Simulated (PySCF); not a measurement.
# C₂H₅GaS₂: NMR shifts at several levels of theory, part 2 of 2

PySCF 2.14.0. Atoms count from 0. The steps go on from the part before.

## Step 9: Shielding tensors: KT2/pcSseg-2

What the job is given:

```
{"job": {"kind": "nmr", "xc": "KT2", "basis": "pcSseg-2", "pop": false}, "charge": 0, "multiplicity": 1}
C     -0.775616    -0.754595    -0.480442
C     -0.875778     0.644211     0.095155
S      0.538329     1.736506    -0.335082
Ga     2.027694     0.125257    -0.173632
S      0.750642    -1.658286     0.000492
H     -0.831758    -0.723972    -1.579898
H     -1.617835    -1.363215    -0.115792
H     -1.774775     1.140918    -0.302572
H     -0.965027     0.606837     1.191746
H      3.573575     0.226140    -0.174992
```

With the program's defaults for keys left out, this is: GIAO KT2/pcSseg-2 NMR shielding, non-relativistic, gas phase.

The program printed:

```text
coarse grid: 42768 points
cycle   1  E = -2816.3844936152  dE = -1.173e-01  |g| = 8.209e-01  |ddm| = 2.458e+00
cycle   2  E = -2816.1215618649  dE =  2.629e-01  |g| = 1.472e+00  |ddm| = 1.369e+00
cycle   3  E = -2816.4548892076  dE = -3.333e-01  |g| = 1.980e-01  |ddm| = 1.111e+00
cycle   4  E = -2816.4646565506  dE = -9.767e-03  |g| = 8.766e-02  |ddm| = 3.895e-01
cycle   5  E = -2816.4670676423  dE = -2.411e-03  |g| = 2.150e-02  |ddm| = 1.377e-01
cycle   6  E = -2816.4671698816  dE = -1.022e-04  |g| = 7.896e-03  |ddm| = 1.980e-02
cycle   7  E = -2816.4671840872  dE = -1.421e-05  |g| = 2.309e-03  |ddm| = 8.809e-03
cycle   8  E = -2816.4671855022  dE = -1.415e-06  |g| = 5.255e-04  |ddm| = 3.316e-03
final grid: 86064 points
cycle   9  E = -2816.4672305004  dE = -7.181e-08  |g| = 9.083e-04  |ddm| = 2.962e-03
cycle  10  E = -2816.4672301740  dE =  3.265e-07  |g| = 1.668e-03  |ddm| = 2.107e-03
cycle  11  E = -2816.4672306439  dE = -4.700e-07  |g| = 1.490e-04  |ddm| = 1.309e-03
cycle  12  E = -2816.4672306493  dE = -5.355e-09  |g| = 2.941e-05  |ddm| = 1.568e-04
cycle  13  E = -2816.4672306495  dE = -2.519e-10  |g| = 8.408e-06  |ddm| = 3.997e-05
converged SCF energy = -2816.4672306495

GIAO shielding tensors (ppm)
atom      isotropic    diamagn.    paramagn.     s11        s22        s33       span
  0 C      138.038     242.315    -104.277    101.424    148.955    163.734     62.310
  1 C      138.228     243.123    -104.895    102.127    149.154    163.402     61.275
  2 S      496.969    1058.050    -561.081    368.427    501.632    620.848    252.420
  3 Ga    1183.853    2647.433   -1463.580   1106.058   1209.038   1236.463    130.404
  4 S      501.116    1058.060    -556.943    372.247    510.103    620.998    248.751
  5 H       28.409      29.335      -0.926     21.886     26.623     36.718     14.832
  6 H       27.489      28.913      -1.424     20.725     26.487     35.254     14.529
  7 H       27.482      28.945      -1.463     20.761     26.482     35.202     14.442
  8 H       28.409      29.851      -1.442     21.881     26.630     36.717     14.836
  9 H       24.296      28.291      -3.995     17.899     18.888     36.102     18.204
```

Wall time 80 s (1 thread of Arm Neoverse N1, shared host); peak memory 0.96 GiB.

This run: δ C0 44.1, S2 26, Ga3 536, H9 6.88, H5 3.23 ppm (means over like atoms).

## Step 10: Shielding tensors: KT3/pcSseg-2

Same as in step 9 but for these lines:

```diff
@@ -1,2 +1,2 @@
-{"job": {"kind": "nmr", "xc": "KT2", "basis": "pcSseg-2", "pop": false}, "charge": 0, "multiplicity": 1}
+{"job": {"kind": "nmr", "xc": "KT3", "basis": "pcSseg-2", "pop": false}, "charge": 0, "multiplicity": 1}
 C     -0.775616    -0.754595    -0.480442
```

Level: GIAO KT3/pcSseg-2 NMR shielding, non-relativistic, gas phase.

The program printed:

```text
coarse grid: 42768 points
cycle   1  E = -2815.1473849019  dE = -1.399e-01  |g| = 7.701e-01  |ddm| = 2.463e+00
cycle   2  E = -2814.9113043296  dE =  2.361e-01  |g| = 1.351e+00  |ddm| = 1.413e+00
cycle   3  E = -2815.2194418868  dE = -3.081e-01  |g| = 1.882e-01  |ddm| = 1.080e+00
cycle   4  E = -2815.2274948968  dE = -8.053e-03  |g| = 7.983e-02  |ddm| = 3.514e-01
cycle   5  E = -2815.2293653100  dE = -1.870e-03  |g| = 2.208e-02  |ddm| = 1.270e-01
cycle   6  E = -2815.2294856285  dE = -1.203e-04  |g| = 7.104e-03  |ddm| = 2.015e-02
cycle   7  E = -2815.2294969406  dE = -1.131e-05  |g| = 2.335e-03  |ddm| = 8.220e-03
cycle   8  E = -2815.2294983311  dE = -1.390e-06  |g| = 5.742e-04  |ddm| = 3.206e-03
final grid: 86064 points
cycle   9  E = -2815.2295549314  dE = -1.010e-07  |g| = 9.116e-04  |ddm| = 3.387e-03
cycle  10  E = -2815.2295546475  dE =  2.839e-07  |g| = 1.579e-03  |ddm| = 1.948e-03
cycle  11  E = -2815.2295550703  dE = -4.228e-07  |g| = 1.542e-04  |ddm| = 1.209e-03
cycle  12  E = -2815.2295550762  dE = -5.861e-09  |g| = 3.099e-05  |ddm| = 1.363e-04
cycle  13  E = -2815.2295550764  dE = -2.474e-10  |g| = 7.682e-06  |ddm| = 3.836e-05
converged SCF energy = -2815.2295550764

GIAO shielding tensors (ppm)
atom      isotropic    diamagn.    paramagn.     s11        s22        s33       span
  0 C      137.542     241.998    -104.456    102.056    149.298    161.273     59.217
  1 C      137.717     242.728    -105.011    102.715    149.466    160.971     58.257
  2 S      520.785    1058.182    -537.397    420.311    512.365    629.678    209.368
  3 Ga    1226.297    2647.270   -1420.973   1158.983   1253.106   1266.802    107.818
  4 S      524.500    1058.222    -533.722    423.132    519.691    630.677    207.544
  5 H       28.590      29.359      -0.769     22.197     26.795     36.777     14.580
  6 H       27.764      28.751      -0.986     21.074     26.714     35.505     14.430
  7 H       27.758      28.730      -0.972     21.107     26.709     35.459     14.352
  8 H       28.588      30.018      -1.430     22.188     26.802     36.775     14.587
  9 H       24.896      28.966      -4.071     18.492     19.435     36.761     18.270
```

Run time: 80 s. Hardware: 1 thread of Arm Neoverse N1, shared host; peak memory 0.96 GiB.

In short: δ C0 43.7, S2 3, Ga3 492, H9 6.46, H5 3.18 ppm (means over like atoms).

## Step 11: Nuclear shieldings: B97-D/pcSseg-2

Same as in step 10 but for these lines:

```diff
@@ -1,2 +1,2 @@
-{"job": {"kind": "nmr", "xc": "KT3", "basis": "pcSseg-2", "pop": false}, "charge": 0, "multiplicity": 1}
+{"job": {"kind": "nmr", "xc": "B97-D", "basis": "pcSseg-2", "pop": false}, "charge": 0, "multiplicity": 1}
 C     -0.775616    -0.754595    -0.480442
```

Level: GIAO B97-D/pcSseg-2 NMR shielding, non-relativistic, gas phase.

The program printed:

```text
coarse grid: 42768 points
cycle   1  E = -2801.4452643124  dE = -1.388e-01  |g| = 1.056e+00  |ddm| = 2.476e+00
cycle   2  E = -2801.0982533812  dE =  3.470e-01  |g| = 1.865e+00  |ddm| = 1.490e+00
cycle   3  E = -2801.5360568234  dE = -4.378e-01  |g| = 2.307e-01  |ddm| = 1.238e+00
cycle   4  E = -2801.5482642180  dE = -1.221e-02  |g| = 1.154e-01  |ddm| = 4.559e-01
cycle   5  E = -2801.5525729332  dE = -4.309e-03  |g| = 2.466e-02  |ddm| = 1.659e-01
cycle   6  E = -2801.5526906368  dE = -1.177e-04  |g| = 1.025e-02  |ddm| = 2.172e-02
cycle   7  E = -2801.5527153621  dE = -2.473e-05  |g| = 2.877e-03  |ddm| = 1.087e-02
cycle   8  E = -2801.5527175716  dE = -2.210e-06  |g| = 4.010e-04  |ddm| = 3.873e-03
final grid: 86064 points
cycle   9  E = -2801.5527394322  dE = -2.294e-07  |g| = 6.507e-04  |ddm| = 3.853e-03
cycle  10  E = -2801.5527393244  dE =  1.078e-07  |g| = 1.148e-03  |ddm| = 1.417e-03
cycle  11  E = -2801.5527395033  dE = -1.788e-07  |g| = 1.303e-04  |ddm| = 8.196e-04
cycle  12  E = -2801.5527395059  dE = -2.684e-09  |g| = 2.944e-05  |ddm| = 1.158e-04
cycle  13  E = -2801.5527395061  dE = -1.864e-10  |g| = 8.959e-06  |ddm| = 3.651e-05
converged SCF energy = -2801.5527395061

GIAO shielding tensors (ppm)
atom      isotropic    diamagn.    paramagn.     s11        s22        s33       span
  0 C      134.306     242.358    -108.052     98.360    146.303    158.254     59.893
  1 C      134.491     243.058    -108.567     99.026    146.468    157.978     58.951
  2 S      473.802    1057.545    -583.742    355.676    475.004    590.726    235.050
  3 Ga    1137.872    2644.853   -1506.980   1060.046   1159.187   1194.385    134.339
  4 S      477.830    1057.573    -579.744    359.088    483.389    591.011    231.923
  5 H       28.618      29.488      -0.869     22.353     26.904     36.599     14.246
  6 H       27.844      29.046      -1.202     21.307     26.857     35.366     14.060
  7 H       27.836      29.057      -1.222     21.336     26.853     35.319     13.983
  8 H       28.618      30.038      -1.420     22.345     26.911     36.597     14.252
  9 H       24.525      28.488      -3.963     18.061     19.179     36.335     18.274
```

Wall time 80 s (1 thread of Arm Neoverse N1, shared host); peak memory 0.96 GiB.

This run: δ C0 44.6, S2 28, Ga3 543, H9 6.87, H5 3.17 ppm (means over like atoms).

## Step 12: NMR shieldings: B3LYP/pcSseg-2

Same as in step 11 but for these lines:

```diff
@@ -1,2 +1,2 @@
-{"job": {"kind": "nmr", "xc": "B97-D", "basis": "pcSseg-2", "pop": false}, "charge": 0, "multiplicity": 1}
+{"job": {"kind": "nmr", "xc": "B3LYP", "basis": "pcSseg-2", "pop": false}, "charge": 0, "multiplicity": 1}
 C     -0.775616    -0.754595    -0.480442
```

Level: GIAO B3LYP/pcSseg-2 NMR shielding, non-relativistic, gas phase.

The program printed:

```text
coarse grid: 42768 points
cycle   1  E = -2800.6161204382  dE = -6.636e-02  |g| = 1.243e+00  |ddm| = 2.437e+00
cycle   2  E = -2800.4298683620  dE =  1.863e-01  |g| = 1.854e+00  |ddm| = 1.192e+00
cycle   3  E = -2800.7269599566  dE = -2.971e-01  |g| = 1.328e-01  |ddm| = 8.330e-01
cycle   4  E = -2800.7294115634  dE = -2.452e-03  |g| = 5.847e-02  |ddm| = 2.122e-01
cycle   5  E = -2800.7304370074  dE = -1.025e-03  |g| = 1.169e-02  |ddm| = 8.327e-02
cycle   6  E = -2800.7304662803  dE = -2.927e-05  |g| = 4.541e-03  |ddm| = 1.008e-02
cycle   7  E = -2800.7304711341  dE = -4.854e-06  |g| = 1.199e-03  |ddm| = 4.751e-03
final grid: 86064 points
cycle   8  E = -2800.7304831676  dE =  2.721e-07  |g| = 1.764e-03  |ddm| = 3.933e-03
cycle   9  E = -2800.7304820008  dE =  1.167e-06  |g| = 2.940e-03  |ddm| = 4.276e-03
cycle  10  E = -2800.7304838992  dE = -1.898e-06  |g| = 2.314e-04  |ddm| = 2.425e-03
cycle  11  E = -2800.7304839070  dE = -7.765e-09  |g| = 2.694e-05  |ddm| = 1.896e-04
cycle  12  E = -2800.7304839071  dE = -1.655e-10  |g| = 2.879e-06  |ddm| = 3.430e-05
converged SCF energy = -2800.7304839071

GIAO shielding tensors (ppm)
atom      isotropic    diamagn.    paramagn.     s11        s22        s33       span
  0 C      135.920     239.839    -103.919    100.977    146.669    160.113     59.137
  1 C      136.107     240.545    -104.438    101.628    146.858    159.836     58.208
  2 S      482.516    1056.702    -574.187    370.574    473.678    603.295    232.721
  3 Ga    1150.396    2642.304   -1491.908   1065.802   1170.242   1215.144    149.341
  4 S      486.636    1056.715    -570.078    374.017    481.664    604.228    230.211
  5 H       28.731      29.543      -0.813     22.444     26.987     36.760     14.316
  6 H       27.998      29.219      -1.221     21.362     26.911     35.720     14.358
  7 H       27.990      29.260      -1.270     21.387     26.907     35.675     14.288
  8 H       28.728      29.975      -1.247     22.434     26.992     36.758     14.325
  9 H       24.708      28.350      -3.641     18.213     19.259     36.653     18.440
```

Run time: 67 s. Hardware: 1 thread of Arm Neoverse N1, shared host; peak memory 1.1 GiB.

This run: δ C0 43.2, S2 8, Ga3 544, H9 6.68, H5 3.03 ppm (means over like atoms).

## Step 13: Run by run: NMR shifts

Shifts (ppm), means over like atoms, with basis size and wall time:

```csv
run,C0,H9,H5,S2,Ga3,functions,time
HF/pcSseg-2,34.2,5.65,2.62,-112,418,291,46 s
LDA/pcSseg-2,44.9,7.38,3.25,51,622,291,70 s
PBE/pcSseg-2,44.4,6.93,3.18,25,558,291,80 s
BLYP/pcSseg-2,45.7,6.98,3.16,47,568,291,80 s
BP86/pcSseg-2,44.6,7.03,3.17,31,563,291,80 s
OPBE/pcSseg-2,42.5,6.49,3.16,-22,492,291,80 s
KT2/pcSseg-2,44.1,6.88,3.23,26,536,291,80 s
KT3/pcSseg-2,43.7,6.46,3.18,3,492,291,80 s
B97-D/pcSseg-2,44.6,6.87,3.17,28,543,291,80 s
B3LYP/pcSseg-2,43.2,6.68,3.03,8,544,291,67 s
```

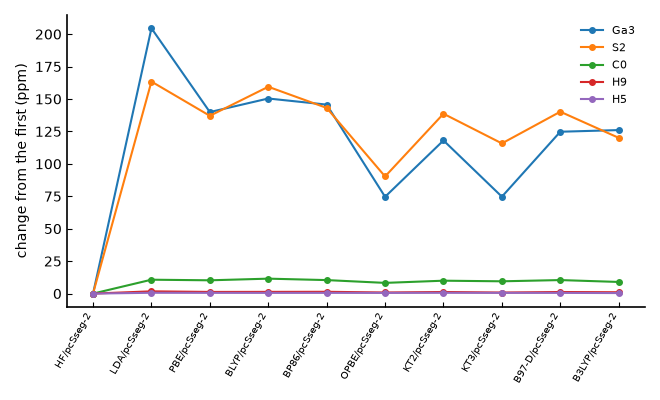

How the tabulated atoms move from run to run.

## Step 14: Summary of results

What follows sums up all 2 parts.

```
                                                             quantity                 value
                                                          point group                    C2
                                 rotational constants (main isotopes)  2.56, 2.42, 1.29 GHz
13C shifts against TMS (HF/pcSseg-2, means over atoms taken as alike)              34.2 ppm
 1H shifts against TMS (HF/pcSseg-2, means over atoms taken as alike)        5.65, 2.62 ppm
33S shifts against CS2 (HF/pcSseg-2, means over atoms taken as alike)              -112 ppm
                              71Ga shifts against GaH4- (HF/pcSseg-2)               418 ppm
                                            range of the shift of Ga3        418 to 622 ppm
```

Single values in the summary come from the first sound run of each kind (HF/pcSseg-2), which need not be the best level. The start of the PBE0/def2-SVP relaxation was shaken at random by about 0.01 Å, so part of the energy gained, and of the first lengths quoted, undoes that. The optimisation took 6 steps and gained 0.129 eV; among the close pairs (by a distance rule), S2–Ga3 changed most, from 2.279 to 2.200 Å. No frequency check was run at this level, so the end point may be a saddle. At HF/pcSseg-2: The largest span, 160 ppm, is at S2, S4, where the paramagnetic term is -421 ppm. In ppm, Ga3 moves most: its shift spreads over 205 ppm, from 418 (HF/pcSseg-2) to 622 (LDA/pcSseg-2). Spin-orbit coupling is left out, which matters for shieldings and couplings at and beside the heavy atoms.
